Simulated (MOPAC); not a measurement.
# C6H9ClO2Si (SMILES C=C[Si]1(CCl)OC=CCO1): a chain of runs, part 4 of 4

MOPAC 23.2.5. Earlier steps stand in the parts before.

## (7) The triplet: a structure relaxation at PM6-D3 (COSMO methanol) (run 6)

calc.mop reads:

```
PM6-D3 EPS=32.6 GNORM=0.1 TRIPLET CYCLES=200 UHF AUX(PRECISION=9) THREADS=1
C6H9ClO2Si optimise

C 0.000000 1 0.000000 1 0.000000 1
C 1.332477 1 0.000000 1 0.000000 1
Si 2.434377 1 1.453204 1 0.000000 1
C 3.644934 1 1.272311 1 -1.397920 1
Cl 4.780988 1 2.671250 1 -1.504563 1
O 1.611835 1 2.923689 1 -0.135489 1
C 1.688094 1 3.961691 1 0.756929 1
C 2.433014 1 3.918134 1 1.871413 1
C 3.286016 1 2.770170 1 2.319687 1
O 3.180058 1 1.632397 1 1.446881 1
H -0.614851 1 0.894854 1 0.026810 1
H -0.593369 1 -0.909750 1 -0.023566 1
H 1.897459 1 -0.952990 1 -0.018741 1
H 4.252629 1 0.343992 1 -1.281510 1
H 3.101764 1 1.193559 1 -2.370957 1
H 1.059007 1 4.781354 1 0.407160 1
H 2.454852 1 4.775293 1 2.550813 1
H 4.366282 1 3.033830 1 2.322090 1
H 2.976449 1 2.389040 1 3.316998 1
```

On the command line:

```
mopac calc.mop
```

calc.out:

```text
MOPAC v23.2.5
PM6-D3 CALCULATION RESULTS

 *  PM6-D3     - CORRECT DISPERSION USING D3 METHOD
 *  TRIPLET    - SPIN STATE DEFINED AS A TRIPLET
 *  UHF        - UNRESTRICTED HARTREE-FOCK CALCULATION
 *  EPS=32.6   - USE COSMO IMPLICIT SOLVATION MODEL
 *  THREADS=1  - MULTI-THREADING NOT USED
 *  CYCLES=    - DO A MAXIMUM OF 200 STEPS
 *  GNORM      - EXIT WHEN GRADIENT NORM DROPS BELOW 0.100
 *  AUX        - OUTPUT AUXILIARY INFORMATION
PM6-D3 EPS=32.6 GNORM=0.1 TRIPLET CYCLES=200 UHF AUX(PRECISION=9) THREADS=1
 C6H9ClO2Si optimise

   ATOM   CHEMICAL          X               Y               Z
  NUMBER   SYMBOL      (ANGSTROMS)     (ANGSTROMS)     (ANGSTROMS)

     1       C          0.00000000  *   0.00000000  *   0.00000000  *
     2       C          1.33247700  *   0.00000000  *   0.00000000  *
     3      Si          2.43437700  *   1.45320400  *   0.00000000  *
     4       C          3.64493400  *   1.27231100  *  -1.39792000  *
     5      Cl          4.78098800  *   2.67125000  *  -1.50456300  *
     6       O          1.61183500  *   2.92368900  *  -0.13548900  *
     7       C          1.68809400  *   3.96169100  *   0.75692900  *
     8       C          2.43301400  *   3.91813400  *   1.87141300  *
     9       C          3.28601600  *   2.77017000  *   2.31968700  *
    10       O          3.18005800  *   1.63239700  *   1.44688100  *
    11       H         -0.61485100  *   0.89485400  *   0.02681000  *
    12       H         -0.59336900  *  -0.90975000  *  -0.02356600  *
    13       H          1.89745900  *  -0.95299000  *  -0.01874100  *
    14       H          4.25262900  *   0.34399200  *  -1.28151000  *
    15       H          3.10176400  *   1.19355900  *  -2.37095700  *
    16       H          1.05900700  *   4.78135400  *   0.40716000  *
    17       H          2.45485200  *   4.77529300  *   2.55081300  *
    18       H          4.36628200  *   3.03383000  *   2.32209000  *
    19       H          2.97644900  *   2.38904000  *   3.31699800  *

          CARTESIAN COORDINATES

    NO.       ATOM           X           Y           Z

     1         C          0.0000      0.0000      0.0000
     2         C          1.3325      0.0000      0.0000
     3        Si          2.4344      1.4532      0.0000
     4         C          3.6449      1.2723     -1.3979
     5        Cl          4.7810      2.6713     -1.5046
     6         O          1.6118      2.9237     -0.1355
     7         C          1.6881      3.9617      0.7569
     8         C          2.4330      3.9181      1.8714
     9         C          3.2860      2.7702      2.3197
    10         O          3.1801      1.6324      1.4469
    11         H         -0.6149      0.8949      0.0268
    12         H         -0.5934     -0.9098     -0.0236
    13         H          1.8975     -0.9530     -0.0187
    14         H          4.2526      0.3440     -1.2815
    15         H          3.1018      1.1936     -2.3710
    16         H          1.0590      4.7814      0.4072
    17         H          2.4549      4.7753      2.5508
    18         H          4.3663      3.0338      2.3221
    19         H          2.9764      2.3890      3.3170

           Empirical Formula: C6 H9 O2 Si Cl  =    19 atoms

      MOLECULAR POINT GROUP   :   C1

 TRIPLET STATE CALCULATION

          UHF CALCULATION, NO. OF ALPHA ELECTRONS =   29
                           NO. OF BETA  ELECTRONS =   27

          Geometry optimization using EF

          DIAGONAL MATRIX USED AS START HESSIAN

 CYCLE:     1 TIME:   0.082 TIME LEFT:  2.00D  GRAD.:   250.631 HEAT: -79.56373
 CYCLE:     2 TIME:   0.055 TIME LEFT:  2.00D  GRAD.:    35.123 HEAT: -89.55521
 CYCLE:     3 TIME:   0.043 TIME LEFT:  2.00D  GRAD.:    16.032 HEAT: -90.00891
 CYCLE:     4 TIME:   0.051 TIME LEFT:  2.00D  GRAD.:    15.001 HEAT: -90.06627
 CYCLE:     5 TIME:   0.023 TIME LEFT:  2.00D  GRAD.:    11.670 HEAT: -90.13522
 CYCLE:     6 TIME:   0.023 TIME LEFT:  2.00D  GRAD.:    10.956 HEAT: -90.13751
 CYCLE:     7 TIME:   0.023 TIME LEFT:  2.00D  GRAD.:    12.257 HEAT: -90.14115
 CYCLE:     8 TIME:   0.020 TIME LEFT:  2.00D  GRAD.:    11.048 HEAT: -90.15188
 CYCLE:     9 TIME:   0.023 TIME LEFT:  2.00D  GRAD.:     7.831 HEAT: -90.18251
 CYCLE:    10 TIME:   0.047 TIME LEFT:  2.00D  GRAD.:     3.343 HEAT: -90.20406
 CYCLE:    11 TIME:   0.043 TIME LEFT:  2.00D  GRAD.:     1.305 HEAT: -90.20737
 CYCLE:    12 TIME:   0.023 TIME LEFT:  2.00D  GRAD.:     3.021 HEAT: -90.20749
 CYCLE:    13 TIME:   0.020 TIME LEFT:  2.00D  GRAD.:     2.101 HEAT: -90.20820
 CYCLE:    14 TIME:   0.023 TIME LEFT:  2.00D  GRAD.:     3.580 HEAT: -90.20682
 CYCLE:    15 TIME:   0.023 TIME LEFT:  2.00D  GRAD.:     0.639 HEAT: -90.20965
 CYCLE:    16 TIME:   0.023 TIME LEFT:  2.00D  GRAD.:     0.632 HEAT: -90.20810
 CYCLE:    17 TIME:   0.020 TIME LEFT:  2.00D  GRAD.:     0.799 HEAT: -90.20986
 CYCLE:    18 TIME:   0.027 TIME LEFT:  2.00D  GRAD.:     1.210 HEAT: -90.21173
 CYCLE:    19 TIME:   0.062 TIME LEFT:  2.00D  GRAD.:     0.598 HEAT: -90.21410
 CYCLE:    20 TIME:   0.090 TIME LEFT:  2.00D  GRAD.:     0.497 HEAT: -90.21463

     TRUST RADIUS NOW LESS THAN  0.00010 OPTIMIZATION TERMINATING
      THE GEOMETRY MAY NOT BE COMPLETELY OPTIMIZED
      (TO CONTINUE, ADD 'LET DDMIN=0.0' TO THE KEYWORD LINE)

 -------------------------------------------------------------------------------
 PM6-D3 EPS=32.6 GNORM=0.1 TRIPLET CYCLES=200 UHF AUX(PRECISION=9) THREADS=1
 C6H9ClO2Si optimise

     GEOMETRY OPTIMISED USING EIGENVECTOR FOLLOWING (EF).
     SCF FIELD WAS ACHIEVED

                              PM6-D3 CALCULATION

          FINAL HEAT OF FORMATION =        -90.21463 KCAL/MOL =    -377.45800 KJ/MOL
          VAN DER WAALS AREA      =        193.06 SQUARE ANGSTROMS

          DIELECTRIC ENERGY       =         -0.36549 EV
          COSMO AREA              =        193.06 SQUARE ANGSTROMS
          COSMO VOLUME            =        203.02 CUBIC ANGSTROMS

          GRADIENT NORM           =          0.49736          =       0.11410 PER ATOM
          IONIZATION POTENTIAL    =          8.012554 EV
          ALPHA SOMO LUMO (EV)    =         -8.013 -0.136
          BETA  SOMO LUMO (EV)    =         -9.937 -0.814
          NO. OF ALPHA ELECTRONS  =         29
          NO. OF BETA  ELECTRONS  =         27
          MOLECULAR WEIGHT        =        176.6744         POINT GROUP:  C1

          MOLECULAR DIMENSIONS (Angstroms)

            Atom       Atom       Distance
            H    17    H    12     6.94824
           Cl     5    H    19     5.11138
            H    14    H    16     4.54849

          SCF CALCULATIONS        =         39

          WALL-CLOCK TIME         =      0.926 SECONDS
          COMPUTATION TIME        =      0.918 SECONDS

   ATOM   CHEMICAL          X               Y               Z
  NUMBER   SYMBOL      (ANGSTROMS)     (ANGSTROMS)     (ANGSTROMS)

     1       C          0.00307939  *   0.00627031  *   0.00715290  *
     2       C          1.33560247  *   0.00027769  *   0.00365309  *
     3      Si          2.43498173  *   1.45522489  *   0.00008666  *
     4       C          3.64676151  *   1.27469020  *  -1.39556620  *
     5      Cl          4.78056151  *   2.67443376  *  -1.50551136  *
     6       O          1.60386912  *   2.92553359  *  -0.14926686  *
     7       C          1.64676196  *   3.96078854  *   0.69009188  *
     8       C          2.46544243  *   3.91086732  *   1.91978903  *
     9       C          3.28983603  *   2.75755626  *   2.32960838  *
    10       O          3.17993399  *   1.63462777  *   1.44592327  *
    11       H         -0.61013566  *   0.90204068  *   0.03718325  *
    12       H         -0.59196574  *  -0.90271015  *  -0.01703846  *
    13       H          1.89753537  *  -0.95405412  *  -0.01669210  *
    14       H          4.25530385  *   0.34677383  *  -1.28009116  *
    15       H          3.09952983  *   1.19394165  *  -2.36680857  *
    16       H          1.04846927  *   4.79866836  *   0.38647363  *
    17       H          2.45842209  *   4.78437143  *   2.55789509  *
    18       H          4.37752287  *   3.01202196  *   2.34693845  *
    19       H          2.98692980  *   2.36326772  *   3.32916492  *

                             CARTESIAN COORDINATES

   1    C        0.003079389     0.006270307     0.007152898
   2    C        1.335602469     0.000277694     0.003653086
   3   Si        2.434981734     1.455224894     0.000086660
   4    C        3.646761514     1.274690198    -1.395566196
   5   Cl        4.780561505     2.674433761    -1.505511362
   6    O        1.603869120     2.925533590    -0.149266860
   7    C        1.646761963     3.960788542     0.690091881
   8    C        2.465442427     3.910867320     1.919789034
   9    C        3.289836030     2.757556255     2.329608380
  10    O        3.179933985     1.634627770     1.445923274
  11    H       -0.610135660     0.902040680     0.037183254
  12    H       -0.591965740    -0.902710146    -0.017038464
  13    H        1.897535370    -0.954054121    -0.016692100
  14    H        4.255303852     0.346773829    -1.280091164
  15    H        3.099529829     1.193941652    -2.366808567
  16    H        1.048469272     4.798668362     0.386473628
  17    H        2.458422088     4.784371433     2.557895088
  18    H        4.377522865     3.012021964     2.346938449
  19    H        2.986929799     2.363267718     3.329164919

           Empirical Formula: C6 H9 O2 Si Cl  =    19 atoms

      MOLECULAR POINT GROUP   :   C1

          ALPHA EIGENVALUES
 -31.10138 -29.73941 -27.00673 -26.88193 -26.29547 -24.07530 -23.86709 -21.38960
 -19.96981 -17.49889 -17.24433 -16.52435 -16.28563 -15.38965 -15.20296 -14.82936
 -14.49016 -14.35642 -13.83031 -13.19093 -12.60042 -12.05079 -11.59913 -10.98844
 -10.79054 -10.64067 -10.34306  -9.93956  -8.01255  -0.13569   0.38723   0.46454
   1.06649   1.44228   1.80115   2.19551   2.30991   2.69406   3.64047   3.89378
   3.94889   4.02187   4.59031   5.08022   5.16160   5.39198   5.56439   5.66345
   5.84179   5.90175   5.91340   6.05961   6.29304   6.52402  89.56148  89.57533
  89.66117  90.01275  90.01671

           BETA EIGENVALUES
 -30.77692 -29.58674 -26.99134 -26.87890 -26.07975 -23.87547 -23.68567 -21.16815
 -19.93938 -17.32867 -16.98601 -16.20935 -16.13339 -15.27195 -14.97751 -14.57821
 -14.45322 -13.88383 -13.63043 -13.03719 -12.40627 -11.75296 -11.37359 -10.97571
 -10.78051 -10.57774  -9.93704  -0.81354  -0.12918   0.40049   0.54698   1.06192
   1.35840   1.63347   2.15875   2.32906   2.63950   2.82893   3.77082   3.99853
   4.21613   4.49298   4.78194   5.22414   5.28184   5.40024   5.62092   5.67587
   5.89494   6.04001   6.11964   6.14495   6.29348   6.52428  89.56181  89.57571
  89.66168  90.01290  90.01688

              NET ATOMIC CHARGES AND DIPOLE CONTRIBUTIONS

  ATOM NO.   TYPE          CHARGE      No. of ELECS.   s-Pop       p-Pop       d-Pop
    1          C          -0.227898        4.2279     1.12405     3.10385
    2          C          -0.280875        4.2809     1.11587     3.16500
    3         Si           0.568491        3.4315     0.99890     1.30782     1.12479
    4          C          -0.332125        4.3321     1.11866     3.21347
    5         Cl          -0.192445        7.1924     1.98984     5.19665     0.00595
    6          O          -0.407652        6.4077     1.68919     4.71847
    7          C           0.014349        3.9857     1.11203     2.87362
    8          C          -0.269764        4.2698     1.15562     3.11415
    9          C           0.084358        3.9156     1.09461     2.82103
   10          O          -0.492324        6.4923     1.68499     4.80733
   11          H           0.151793        0.8482     0.84821
   12          H           0.145818        0.8542     0.85418
   13          H           0.171665        0.8283     0.82833
   14          H           0.193038        0.8070     0.80696
   15          H           0.195080        0.8049     0.80492
   16          H           0.171132        0.8289     0.82887
   17          H           0.177920        0.8221     0.82208
   18          H           0.164817        0.8352     0.83518
   19          H           0.164622        0.8354     0.83538
 DIPOLE           X         Y         Z       TOTAL
 POINT-CHG.    -1.456    -0.845     2.573     3.075
 HYBRID         0.196    -0.226    -0.540     0.617
 SUM           -1.260    -1.070     2.033     2.620

          ATOMIC ORBITAL ELECTRON POPULATIONS

     Atom    s        px        py        pz      x^2-y^2     xz        z^2       yz        xy
    1  C   1.12405   1.03043   1.13893   0.93449
    2  C   1.11587   1.02151   1.14769   0.99580
    3 Si   0.99890   0.46206   0.43297   0.41279   0.17352   0.26423   0.27623   0.14429   0.26652
    4  C   1.11866   1.04809   0.95509   1.21029
    5 Cl   1.98984   1.67339   1.53588   1.98738   0.00129   0.00066   0.00091   0.00065   0.00244
    6  O   1.68919   1.70478   1.42093   1.59275
    7  C   1.11203   1.07545   0.88873   0.90944
    8  C   1.15562   1.02248   1.05742   1.03425
    9  C   1.09461   1.07837   0.81416   0.92850
   10  O   1.68499   1.75244   1.52153   1.53336
   11  H   0.84821
   12  H   0.85418
   13  H   0.82833
   14  H   0.80696
   15  H   0.80492
   16  H   0.82887
   17  H   0.82208
   18  H   0.83518
   19  H   0.83538

                    (SZ)    =    1.000000
                    (S**2)  =    2.004559

          ATOMIC ORBITAL SPIN POPULATIONS

    Atom   Total    s     px     py     pz   x^2-y^2  xz     z^2    yz     xy
         Atomic
    1  C  0.0002  0.000  0.000  0.000  0.000
    2  C -0.0005  0.000 -0.000 -0.000 -0.000
    3 Si  0.0160 -0.001  0.002 -0.002  0.001  0.010 -0.000 -0.001  0.004  0.002
    4  C -0.0004  0.000 -0.000 -0.000 -0.000
    5 Cl  0.0003 -0.000  0.000  0.000  0.000  0.000 -0.000  0.000  0.000 -0.000
    6  O  0.1168  0.006  0.072  0.015  0.025
    7  C  0.8961  0.012  0.527  0.137  0.220
    8  C  1.0194  0.020  0.582  0.165  0.253
    9  C -0.0503 -0.009 -0.016 -0.017 -0.009
   10  O -0.0005 -0.000 -0.000 -0.000  0.000
   11  H -0.0000 -0.000
   12  H -0.0000 -0.000
   13  H  0.0001  0.000
   14  H  0.0002  0.000
   15  H  0.0001  0.000
   16  H -0.0290 -0.029
   17  H -0.0322 -0.032
   18  H  0.0329  0.033
   19  H  0.0307  0.031

 *                    *
 * JOB ENDED NORMALLY *
 *                    *

 TOTAL JOB TIME:             0.93 SECONDS

 == MOPAC DONE ==
```

Run time: 0.97 s. Hardware: 1 thread of Arm Neoverse N1, shared host.

Step by step:

```csv
step,energy from the first frame kept (eV),largest force (eV/Å)
0,0.0000,7.8176
1,-0.4333,0.7442
2,-0.4529,0.3301
3,-0.4554,0.4352
4,-0.4584,0.2700
5,-0.4585,0.2704
6,-0.4587,0.3342
7,-0.4591,0.2766
8,-0.4605,0.1851
9,-0.4614,0.0787
10,-0.4616,0.0231
11,-0.4616,0.0613
12,-0.4616,0.0466
13,-0.4615,0.0980
14,-0.4617,0.0111
15,-0.4616,0.0100
16,-0.4617,0.0123
17,-0.4617,0.0309
18,-0.4618,0.0114
19,-0.4619,0.0100
```

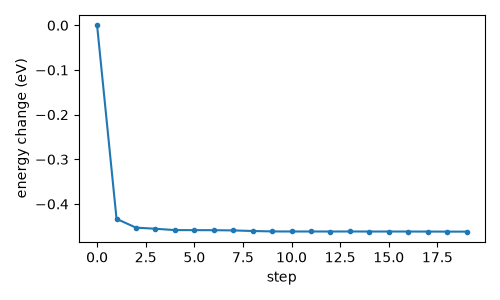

Energy along the run.

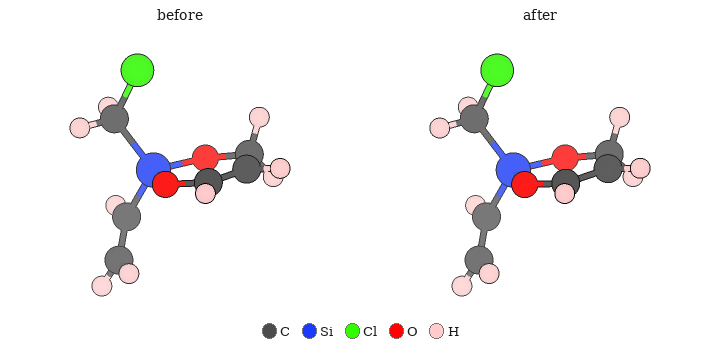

Before and after, at one scale.

After the run. Some bond lengths: C1–C2 1.333 Å, C2–Si3 1.824 Å, Si3–C4 1.857 Å, C4–Cl5 1.805 Å, Si3–O6 1.696 Å, O6–C7 1.333 Å, C7–C8 1.478 Å, C8–C9 1.476 Å, Si3–O10 1.636 Å, C9–O10 1.433 Å, C1–H11 1.086 Å, C1–H12 1.087 Å, C2–H13 1.108 Å, C4–H14 1.116 Å, C4–H15 1.118 Å, C7–H16 1.073 Å. Some angles: C1–C2–Si3 126.8°, C2–Si3–C4 108.5°, C2–Si3–O6 113.4°, C2–Si3–O10 111.1°, C4–Si3–O6 109.8°, C4–Si3–O10 112.2°, O6–Si3–O10 101.9°, Si3–C4–Cl5 112.4°, Si3–O6–C7 127.0°, O6–C7–C8 121.0°.

## (8) Outcome

What follows sums up all 4 parts.

| quantity | value |
| --- | --- |
| run 1, PM6-D3: dipole moment | 2.49 D |
| run 1, PM6-D3: HOMO energy | -9.66 eV |
| run 1, PM6-D3: LUMO energy | -0.13 eV |
| run 1, PM6-D3: HOMO–LUMO gap | 9.53 eV |
| run 1, PM6-D3: heat of formation | -126.8 kcal/mol |
| run 2, PM6-D3: lowest harmonic wavenumber | 27 cm⁻¹ |
| run 2, PM6-D3: highest harmonic wavenumber | 2762 cm⁻¹ |
| run 2, PM6-D3: zero-point energy | 337.6 kJ/mol |
| run 4, INDO/S(14 orbitals): dipole moment | 2.93 D |
| run 4, INDO/S(14 orbitals): HOMO energy | -8.51 eV |
| run 4, INDO/S(14 orbitals): LUMO energy | 0.69 eV |
| run 4, INDO/S(14 orbitals): HOMO–LUMO gap | 9.19 eV |
| run 4, INDO/S(14 orbitals): lowest excitation energy within this active space | 5.10 eV |
| triplet, run 5: total energy | -64.94236 Eh |
| triplet, run 5: dipole moment | 2.69 D |
| triplet, run 5: HOMO energy (over α and β) | -7.86 eV |
| triplet, run 5: LUMO energy (over α and β) | -1.40 eV |
| triplet, run 5: dispersion energy | -21.29 kJ/mol |
| triplet, run 5: heat of formation | -79.6 kcal/mol |
| triplet, run 5: ⟨S²⟩ | 2.005 |
| triplet, run 6: dipole moment | 2.62 D |
| triplet, run 6: HOMO energy (over α and β) | -8.01 eV |
| triplet, run 6: LUMO energy (over α and β) | -0.81 eV |
| triplet, run 6: heat of formation | -90.2 kcal/mol |
| triplet, run 6: ⟨S²⟩ | 2.005 |
| vertical energy of the triplet above the singlet | 2.048 eV |

What this shows: At this shape the triplet lies 2.05 eV (47 kcal/mol) above the singlet. The optimisation (run 1, PM6-D3) took 172 steps and changed the energy by -0.296 eV. All 51 modes (run 2, PM6-D3) are real, though the softest (27 cm⁻¹) is within numerical noise. Mulliken charges (run 3, PM6-D3) run from -0.62 on C4 to +0.91 on Si3. The brightest of the 11 transitions from the ground state lies at 6.60 eV (188 nm, f = 0.457); the lowest, at 5.10 eV, has f = 0.001. The optimisation (triplet, run 6) stopped short of its gradient threshold.
